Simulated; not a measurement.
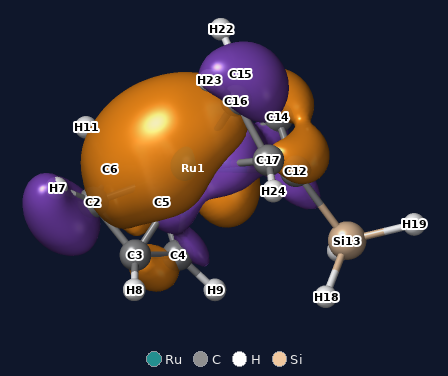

Figure 1: C₁₀H₁₂RuSi (charge +1, doublet). The LUMO (β) at ±0.06 Å⁻³ᐟ² (orange and purple are the two phases), seen at a tilt.

Geometry: r2SCAN-D4/def2-SVP; core potentials replace the inner electrons of Ru.

Level of theory: UKS PBE0-D4/def2-TZVP.

```json
{"atom": "Ru", "x (Å)": "0.1069", "y (Å)": "0.6573", "z (Å)": "0.2043"}
{"atom": "C", "x (Å)": "0.6015", "y (Å)": "1.3804", "z (Å)": "2.2577"}
{"atom": "C", "x (Å)": "1.1798", "y (Å)": "0.0841", "z (Å)": "2.0502"}
{"atom": "C", "x (Å)": "0.0990", "y (Å)": "-0.8236", "z (Å)": "1.8064"}
{"atom": "C", "x (Å)": "-1.1322", "y (Å)": "-0.0777", "z (Å)": "1.8414"}
{"atom": "C", "x (Å)": "-0.8191", "y (Å)": "1.2935", "z (Å)": "2.1190"}
{"atom": "H", "x (Å)": "1.1629", "y (Å)": "2.3032", "z (Å)": "2.4242"}
{"atom": "H", "x (Å)": "2.2376", "y (Å)": "-0.1723", "z (Å)": "2.1091"}
{"atom": "H", "x (Å)": "0.1948", "y (Å)": "-1.8968", "z (Å)": "1.6355"}
{"atom": "H", "x (Å)": "-2.1333", "y (Å)": "-0.4858", "z (Å)": "1.6955"}
{"atom": "H", "x (Å)": "-1.5324", "y (Å)": "2.1101", "z (Å)": "2.2304"}
{"atom": "C", "x (Å)": "0.0319", "y (Å)": "-0.6832", "z (Å)": "-1.5142"}
{"atom": "Si", "x (Å)": "0.1762", "y (Å)": "-2.5701", "z (Å)": "-1.4341"}
{"atom": "C", "x (Å)": "-1.1828", "y (Å)": "0.1072", "z (Å)": "-1.4537"}
{"atom": "C", "x (Å)": "-0.8546", "y (Å)": "1.4928", "z (Å)": "-1.6138"}
{"atom": "C", "x (Å)": "0.5621", "y (Å)": "1.5684", "z (Å)": "-1.7877"}
{"atom": "C", "x (Å)": "1.1173", "y (Å)": "0.2500", "z (Å)": "-1.7073"}
{"atom": "H", "x (Å)": "1.4873", "y (Å)": "-2.8939", "z (Å)": "-0.8081"}
{"atom": "H", "x (Å)": "0.0884", "y (Å)": "-3.1059", "z (Å)": "-2.8184"}
{"atom": "H", "x (Å)": "-0.9535", "y (Å)": "-3.0646", "z (Å)": "-0.5976"}
{"atom": "H", "x (Å)": "-2.1914", "y (Å)": "-0.2863", "z (Å)": "-1.3129"}
{"atom": "H", "x (Å)": "-1.5556", "y (Å)": "2.3277", "z (Å)": "-1.6270"}
{"atom": "H", "x (Å)": "1.1370", "y (Å)": "2.4929", "z (Å)": "-1.8872"}
{"atom": "H", "x (Å)": "2.1722", "y (Å)": "-0.0072", "z (Å)": "-1.8117"}
```

### Describe this orbital and give its energy.

It lies mainly on Ru1 (about 65 %), C16 (about 10 %) and C2 (about 10 %). Its energy is −8.07 eV.

The PBE0-D4/def2-TZVP single point behind this (24 atoms in its input) took 9 s of wall time on one NVIDIA H100 GPU, with 2 threads of AMD EPYC 7R13. The command was `dft run in.yaml --threads 2 --pin off --events-out ev --progress --plain --max-ram 32768MiB --backend cuda --devices 0, --max-vram 18GiB`. The host and GPU were shared with other jobs. The program was a development build.
